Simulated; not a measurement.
**CHGeO (quartet): trial inputs and their diagnosis at a displaced geometry (v2)**

2 inputs are run for CHGeO (quartet) as typed; the log has to tell whether the result can be used and what must change.

Method: the settings change from run to run; program: unnamed code, Gaussian basis.

22 further runs of the same task are left out: 11 that didn't finish, 11 set aside as unsound or not needed.

### Step 1. The system

The geometry is a PBE0/def2-TZVP stationary point (not a proven minimum) with its atoms shifted at random (size 0.100 Å). No spin-orbit coupling is included. The filled d shell of Ge may be among the frozen orbitals whatever the setting's name suggests; the logs give the count.

4 atoms, charge 0, spin multiplicity 4.

Atoms are counted from 1 here; the program's logs count them from 0.

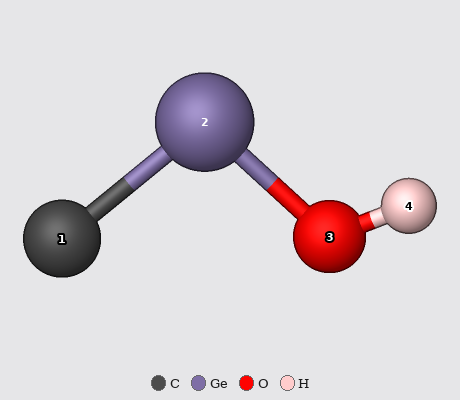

The structure; carbon dark grey, germanium purple, oxygen red, hydrogen pink; atoms are numbered from 1 in the order of the file.

### Step 2. Try 1

in.yaml

```yaml
crystal:
  periodic: [false, false, false]
  atoms:
    - {symbol: C, position_ang: [0.131752, -1.034504, 1.484025]}
    - {symbol: Ge, position_ang: [-0.033122, 0.341765, 0.084095]}
    - {symbol: O, position_ang: [0.043498, -0.754547, -1.358985]}
    - {symbol: H, position_ang: [0.126607, -0.325807, -2.172634]}
basis:
  gaussian: {orbitals: cc-pVDZ}
magnetization: {spin_polarized: false, initial_magnetization: 3}
hamiltonian: {xc: r2scan}
correlation: {method: fic_mrcisd_q, electrons: valence, active_space: {window: {electrons: 5, orbitals: 5}}}
accuracy: high
```

Run with:

```
$ dft run in.yaml --threads 1 --pin off --events-out ev --progress --plain --max-ram 2393MiB
```

What it wrote:

```text
Error: invalid value for `correlation.active_space`: it starts from restricted Hartree–Fock orbitals; set hamiltonian.xc: hf without magnetization.spin_polarized
```

It took 0.03 s on 1 thread of Arm Neoverse N1, shared host.

Diagnosis: The run was refused. An active space is asked on a functional's orbitals. Fix: start from Hartree-Fock.

### Step 3. Try 2

in.yaml

```yaml
crystal:
  periodic: [false, false, false]
  atoms:
    - {symbol: C, position_ang: [0.131752, -1.034504, 1.484025]}
    - {symbol: Ge, position_ang: [-0.033122, 0.341765, 0.084095]}
    - {symbol: O, position_ang: [0.043498, -0.754547, -1.358985]}
    - {symbol: H, position_ang: [0.126607, -0.325807, -2.172634]}
basis:
  gaussian: {orbitals: cc-pVDZ, fitting: {mean_field: def2-universal-jkfit}}
correlation: {method: sc_nevpt2, electrons: valence, active_space: {window: {electrons: 5, orbitals: 5}}}
magnetization: {spin_polarized: true, initial_magnetization: 3}
```

Same command.

What it wrote:

```text
Error: invalid value for `correlation.active_space`: it starts from restricted Hartree–Fock orbitals; set hamiltonian.xc: hf without magnetization.spin_polarized
```

It took 0.03 s on 1 thread of Arm Neoverse N1, shared host.

**Diagnosis.** The run was refused. An active space is asked on unrestricted orbitals. Cure: drop spin_polarized: true.

### Step 4. Summary

| try | level | ended | cause | time |
| --- | --- | --- | --- | --- |
| 1 | MRCISD+Q(5,5)/cc-pVDZ | refused | an active space is asked on a functional's orbitals | 0.03 s |
| 2 | NEVPT2(5,5)/cc-pVDZ | refused | an active space is asked on unrestricted orbitals | 0.03 s |

2 refused.
